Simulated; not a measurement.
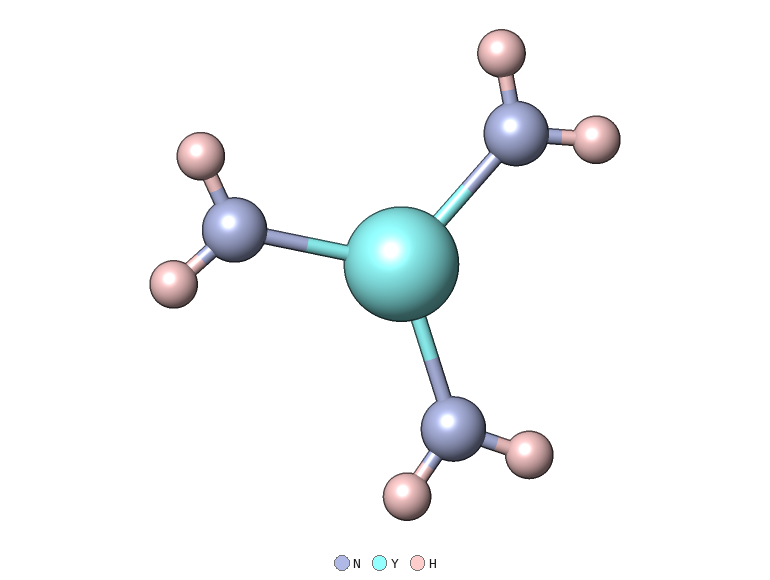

Charge 0, singlet. The geometry was computed by an optimisation with PBE0-D4/def2-TZVP. Program: an electronic-structure code.

Tabulate HOMO–LUMO gap (eV) at these levels: BLYP-D4/def2-TZVPP; CAM-B3LYP-D4/def2-TZVPP; r2SCAN-D4/def2-TZVPP; r2SCANh-D4/def2-TZVPP; revPBE-D4/def2-TZVPP; ωB97X-V/def2-TZVPP.

| level | HOMO–LUMO gap (eV) |
| --- | --- |
| BLYP-D4/def2-TZVPP | 3.03 |
| CAM-B3LYP-D4/def2-TZVPP | 7.29 |
| r2SCAN-D4/def2-TZVPP | 3.83 |
| r2SCANh-D4/def2-TZVPP | 4.55 |
| revPBE-D4/def2-TZVPP | 3.22 |
| ωB97X-V/def2-TZVPP | 9.26 |

Run times: 6 timed runs behind this (inputs of 10 atoms) took 1.9 to 7.5 s of wall time each (median 3.2 s), on 4 threads of Arm Neoverse V1. The hosts were shared, so the times are rough. The program was a development build.
